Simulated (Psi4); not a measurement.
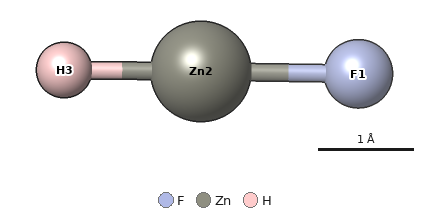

*The starting structure (ball-and-stick view, seen on its broad side; atoms are numbered from 1 in the order of the input). Sticks mark near contacts.*

Bond lengths as drawn: F–Zn 1.67 Å and H–Zn 1.45 Å.

## Run report: ZnHF, geometry relaxation (part 1 of 4)

ZnHF, SMILES [F][ZnH], computed with HF/cc-pVDZ, RHF (Psi4 1.11).

The geometry comes from this level: GFN2-xTB.

Log:
```
Psi4 1.11 release

gradient() will perform analytic gradient computation.

   => Loading Basis Set <=

    Name: CC-PVDZ
    Role: ORBITAL
    Keyword: BASIS

         ---------------------------------------------------------
                                   SCF
                              RHF Reference
                        1 Threads,   1525 MiB Core
         ---------------------------------------------------------

  ==> Geometry <==

    Molecular point group: cs
    Full point group: Cs

    Geometry (in Angstrom), charge = 0, multiplicity = 1:

       Center              X                  Y                   Z               Mass
    ------------   -----------------  -----------------  -----------------  -----------------
         F           -1.154719187220     0.611200926257     0.000000000000    18.998403162730
         ZN           0.318037054063    -0.168233076249     0.000000000000    63.929142010000
         H            1.593515355867    -0.850192603661     0.000000000000     1.007825032230

  Running in cs symmetry.

  Rotational constants: A = 487924.38588  B =      0.38319  C =      0.38319 [cm^-1]
  Rotational constants: A = 14627605096.15160  B =  11487.86446  C =  11487.85544 [MHz]
  Nuclear repulsion =   98.252244035252431

  Charge       = 0
  Multiplicity = 1
  Electrons    = 40
  Nalpha       = 20
  Nbeta        = 20

  ==> Algorithm <==

  SCF Algorithm Type is DF.
  DIIS enabled.
  MOM disabled.
  Fractional occupation disabled.
  Guess Type is SAD.
  Energy threshold   = 1.00e-08
  Density threshold  = 1.00e-08
  Integral threshold = 1.00e-12

  ==> Primary Basis <==

  Basis Set: CC-PVDZ
    Blend: CC-PVDZ
    Number of shells: 24
    Number of basis functions: 62
    Number of Cartesian functions: 69
    Spherical Harmonics?: true
    Max angular momentum: 3

   => Loading Basis Set <=

    Name: (CC-PVDZ AUX)
    Role: JKFIT
    Keyword: DF_BASIS_SCF

  ==> Integral Setup <==

  DFHelper Memory: AOs need 0.012 GiB; user supplied 1.118 GiB.
  SCF_SUBTYPE=INCORE selected. In-core MEM_DF algorithm will be used.
  Using in-core AOs.

  ==> MemDFJK: Density-Fitted J/K Matrices <==

    J tasked:                   Yes
    K tasked:                   Yes
    wK tasked:                   No
    Memory [MiB]:              1144
    Algorithm:                 Core
    Schwarz Cutoff:           1E-12
    Mask sparsity (%):       0.0000
    Fitting Condition:        1E-10

   => Auxiliary Basis Set <=

  Basis Set: (CC-PVDZ AUX)
    Blend: CC-PVDZ-JKFIT + DEF2-UNIVERSAL-JKFIT
    Number of shells: 91
    Number of basis functions: 357
    Number of Cartesian functions: 483
    Spherical Harmonics?: true
    Max angular momentum: 6

  Minimum eigenvalue in the overlap matrix is 4.3291913047E-03.
  Reciprocal condition number of the overlap matrix is 1.1589108253E-03.
    Using symmetric orthogonalization.

  ==> Pre-Iterations <==

  SCF Guess: Superposition of Atomic Densities via on-the-fly atomic UHF (no occupation information).

   -------------------------
    Irrep   Nso     Nmo
   -------------------------
     A'        43      43
     A"        19      19
   -------------------------
    Total      62      62
   -------------------------

  ==> Iterations <==

                           Total Energy        Delta E     RMS |[F,P]|

   @DF-RHF iter SAD: -1873.77738421075787   -1.87378e+03   0.00000e+00
   @DF-RHF iter   1: -1876.06943156591228   -2.29205e+00   7.09289e-02 DIIS/ADIIS
   @DF-RHF iter   2: -1850.23025307403259    2.58392e+01   1.80994e-01 ADIIS
   @DF-RHF iter   3: -1876.87139795101052   -2.66411e+01   5.72204e-02 DIIS/ADIIS
   @DF-RHF iter   4: -1877.86260501545576   -9.91207e-01   6.47230e-03 DIIS/ADIIS
   @DF-RHF iter   5: -1877.87725056598151   -1.46456e-02   5.00354e-04 DIIS/ADIIS
   @DF-RHF iter   6: -1877.87763632161091   -3.85756e-04   1.73804e-04 DIIS/ADIIS
   @DF-RHF iter   7: -1877.87767105000307   -3.47284e-05   5.26132e-05 DIIS
   @DF-RHF iter   8: -1877.87767542417510   -4.37417e-06   1.71490e-05 DIIS
   @DF-RHF iter   9: -1877.87767579952560   -3.75351e-07   3.27003e-06 DIIS
   @DF-RHF iter  10: -1877.87767582516517   -2.56396e-08   9.19437e-07 DIIS
   @DF-RHF iter  11: -1877.87767582640595   -1.24078e-09   1.19872e-07 DIIS
   @DF-RHF iter  12: -1877.87767582643892   -3.29692e-11   2.68794e-08 DIIS
   @DF-RHF iter  13: -1877.87767582644074   -1.81899e-12   4.40065e-09 DIIS
  Energy and wave function converged.

  ==> Post-Iterations <==

    Orbital Energies [Eh]
    ---------------------

    Doubly Occupied:

       1Ap  -353.338059     2Ap   -44.400145     1App  -38.965333
       3Ap   -38.965333     4Ap   -38.960310     5Ap   -26.209684
       6Ap    -5.679595     7Ap    -3.883818     2App   -3.883818
       8Ap    -3.883790     9Ap    -1.492077    10Ap    -0.834297
      11Ap    -0.833318     3App   -0.833318     4App   -0.830070
      12Ap    -0.830070    13Ap    -0.578095    14Ap    -0.562229
       5App   -0.562229    15Ap    -0.461347

    Virtual:

      16Ap     0.067395     6App    0.067401    17Ap     0.078498
      18Ap     0.139088    19Ap     0.257389     7App    0.284180
      20Ap     0.284184    21Ap     0.462391     8App    0.702887
      22Ap     0.702887    23Ap     0.753455     9App    0.753798
      24Ap     0.754768    25Ap     1.317056    26Ap     1.433480
      10App    1.433486    27Ap     1.447122    28Ap     1.533728
      11App    1.588252    29Ap     1.588262    30Ap     1.787475
      12App    1.807996    31Ap     1.808008    32Ap     2.378069
      33Ap     2.863320    34Ap     4.025790    13App    4.031572
      35Ap     4.031572    14App    4.109798    36Ap     4.109803
      15App    4.117367    37Ap     4.117367    16App    4.155283
      38Ap     4.155311    39Ap     4.788870    17App    5.875808
      40Ap     5.875808    18App    5.883360    41Ap     5.883360
      19App    5.939743    42Ap     5.939760    43Ap     6.241584

    Final Occupation by Irrep:
             Ap   App
    DOCC [    15,    5 ]
    NA   [    15,    5 ]
    NB   [    15,    5 ]

  @DF-RHF Final Energy: -1877.87767582644074

   => Energetics <=

    Nuclear Repulsion Energy =             98.2522440352524313
    One-Electron Energy =               -2820.2859736491482181
    Two-Electron Energy =                 844.1560537874552210
    Total Energy =                      -1877.8776758264407363

Computation Completed

Properties will be evaluated at   0.000000,   0.000000,   0.000000 [a0]

Properties computed using the SCF density matrix

 Multipole Moments:

 ------------------------------------------------------------------------------------
     Multipole            Electronic (a.u.)      Nuclear  (a.u.)        Total (a.u.)
 ------------------------------------------------------------------------------------

 L = 1.  Multiply by 2.5417464519 to convert [e a0] to [Debye]
 Dipole X            :         -0.7749073            1.4024684            0.6275611
 Dipole Y            :          0.4221729           -0.7490431           -0.3268702
 Dipole Z            :          0.0000000            0.0000000            0.0000000
 Magnitude           :                                                    0.7075854

 ------------------------------------------------------------------------------------

	total time  =          6 seconds =       0.10 minutes

         ------------------------------------------------------------
                                   SCF GRAD
         ------------------------------------------------------------

  ==> Geometry <==

    Molecular point group: cs
    Full point group: Cs

    Geometry (in Angstrom), charge = 0, multiplicity = 1:

       Center              X                  Y                   Z               Mass
    ------------   -----------------  -----------------  -----------------  -----------------
         F           -1.154719187220     0.611200926257     0.000000000000    18.998403162730
         ZN           0.318037054063    -0.168233076249     0.000000000000    63.929142010000
         H            1.593515355867    -0.850192603661     0.000000000000     1.007825032230

  Nuclear repulsion =   98.252244035252431

  ==> Basis Set <==

  Basis Set: CC-PVDZ
    Blend: CC-PVDZ
    Number of shells: 24
    Number of basis functions: 62
    Number of Cartesian functions: 69
    Spherical Harmonics?: true
    Max angular momentum: 3

  ==> DFJKGrad: Density-Fitted SCF Gradients <==

    Gradient:                    1
    J tasked:                  Yes
    K tasked:                  Yes
    wK tasked:                  No
    Integrals threads:           1
    Memory [MiB]:             1144
    Schwarz Cutoff:          1E-12
    Fitting Condition:       1E-10

   => Auxiliary Basis Set <=

  Basis Set: (CC-PVDZ AUX)
    Blend: CC-PVDZ-JKFIT + DEF2-UNIVERSAL-JKFIT
    Number of shells: 91
    Number of basis functions: 357
    Number of Cartesian functions: 483
    Spherical Harmonics?: true
    Max angular momentum: 6

  -Total Gradient:
     Atom            X                  Y                   Z
    ------   -----------------  -----------------  -----------------
       1        0.050486126859    -0.026821478033     0.000000000000
       2       -0.021255412181     0.011311007108     0.000000000000
       3       -0.029230714625     0.015510470912     0.000000000000

	total time  =          3 seconds =       0.05 minutes

    			-----------------------------------------

    			 OPTKING 3.0: for geometry optimizations

    			        with contributions from

    			-----------------------------------------

	                            ===> Fragment 1 <==

	 Z (Atomic Numbers)          Masses                          Geom
	       9.000000            18.998403         -2.18210302  1.15500236  0.00000000
	      30.000000            63.929142          0.60100293 -0.31791444  0.00000000
	       1.000000             1.007825          3.01130760 -1.60663117  0.00000000

	 - Coordinate -           - BOHR/RAD -       - ANG/DEG -
	 R(1,2)           =         3.148835           1.666292
	 R(2,3)           =         2.733196           1.446345
	 L(1,2,3)         =         3.137357         179.757292
	 l(1,2,3)         =         3.141593         180.000000

	        --- Internal Coordinate Step in ANG or DEG, aJ/ANG or AJ/DEG ---
	-------------------------------------------------------------------------------
	           Coordinate      Previous         Force          Change          New
	           ----------      --------        ------          ------        ------
	               R(1,2)       1.66629        0.47100        0.07275       1.73904
	               R(2,3)       1.44634        0.27263        0.08430       1.53064
	             L(1,2,3)     179.75729        0.00002        0.09437     179.85166
	             l(1,2,3)     180.00000        0.00000        0.00000     180.00000
	-------------------------------------------------------------------------------

	                                 ==> Convergence Check <==

	Measures of convergence in internal coordinates in au.

	Criteria marked as inactive (o), active & met (*), and active & unmet ( ).

	----------------------------------------------------------------------------------------------~
	   Step    Total Energy     Delta E     Max Force     RMS Force      Max Disp      RMS Disp   ~
	----------------------------------------------------------------------------------------------~
	  Convergence Criteria     1.00e-06 *    3.00e-04 *             o    1.20e-03 *             o~
	----------------------------------------------------------------------------------------------~
	     1   -1877.87767583   -1.88e+03      5.72e-02      3.30e-02 o    1.59e-01      1.05e-01 o  ~
	----------------------------------------------------------------------------------------------

Next Geometry in Ang
	Fragment 1 (Ang)

	    F  -1.2221780893   0.6474881775   0.0000000000
	   Zn   0.3142702637  -0.1671139686   0.0000000000
	    H   1.6647410483  -0.8875989625   0.0000000000

    Structure for next step:
    Molecular point group: cs
    Full point group: Cs

    Geometry (in Angstrom), charge = 0, multiplicity = 1:

    F           -1.204895315005     0.638871495960     0.000000000000
    ZN           0.331553037999    -0.175730650152     0.000000000000
    H            1.682023822660    -0.896215644083     0.000000000000

gradient() will perform analytic gradient computation.

  ==> Geometry <==

    Molecular point group: cs
    Full point group: Cs

    Geometry (in Angstrom), charge = 0, multiplicity = 1:

       Center              X                  Y                   Z               Mass
    ------------   -----------------  -----------------  -----------------  -----------------
         F           -1.204895315005     0.638871495960     0.000000000000    18.998403162730
         ZN           0.331553037999    -0.175730650152     0.000000000000    63.929142010000
         H            1.682023822660    -0.896215644083     0.000000000000     1.007825032230

  Running in cs symmetry.

  Rotational constants: A = 1168229.43324  B =      0.35121  C =      0.35121 [cm^-1]
  Rotational constants: A = 35022637330.04636  B =  10529.10565  C =  10529.10248 [MHz]
  Nuclear repulsion =   93.987424026391565

  Charge       = 0
  Multiplicity = 1
  Electrons    = 40
  Nalpha       = 20
  Nbeta        = 20

  ==> Algorithm <==

  SCF Algorithm Type is DF.
  DIIS enabled.
  MOM disabled.
  Fractional occupation disabled.
  Guess Type is READ.
  Energy threshold   = 1.00e-08
  Density threshold  = 1.00e-08
  Integral threshold = 1.00e-12

   => Loading Basis Set <=

    Name: CC-PVDZ
    Role: ORBITAL
    Keyword: BASIS

  Reading orbitals from file s0/calc.m.74647.180.npy, no projection.

   => Auxiliary Basis Set <=

  Basis Set: (CC-PVDZ AUX)
    Blend: CC-PVDZ-JKFIT + DEF2-UNIVERSAL-JKFIT
    Number of shells: 91
    Number of basis functions: 357
    Number of Cartesian functions: 483
    Spherical Harmonics?: true
    Max angular momentum: 6

  Minimum eigenvalue in the overlap matrix is 4.5294898817E-03.
  Reciprocal condition number of the overlap matrix is 1.2209090388E-03.
    Using symmetric orthogonalization.

  ==> Pre-Iterations <==

  SCF Guess: Orbitals guess was supplied from a previous computation.

   -------------------------------------------------------
    Irrep   Nso     Nmo     Nalpha   Nbeta   Ndocc  Nsocc
   -------------------------------------------------------
     A'        43      43      15      15      15       0
     A"        19      19       5       5       5       0
   -------------------------------------------------------
    Total      62      62      20      20      20       0
   -------------------------------------------------------

  ==> Iterations <==

                           Total Energy        Delta E     RMS |[F,P]|
```

Cost: the Psi4 run behind this (3 atoms in its input) took 36 s on one thread of Intel Xeon 6975P-C (Granite Rapids). Launch command: `psi4 -i calc.inp -o calc.out -n 1`. The host was shared, so the time is rough.
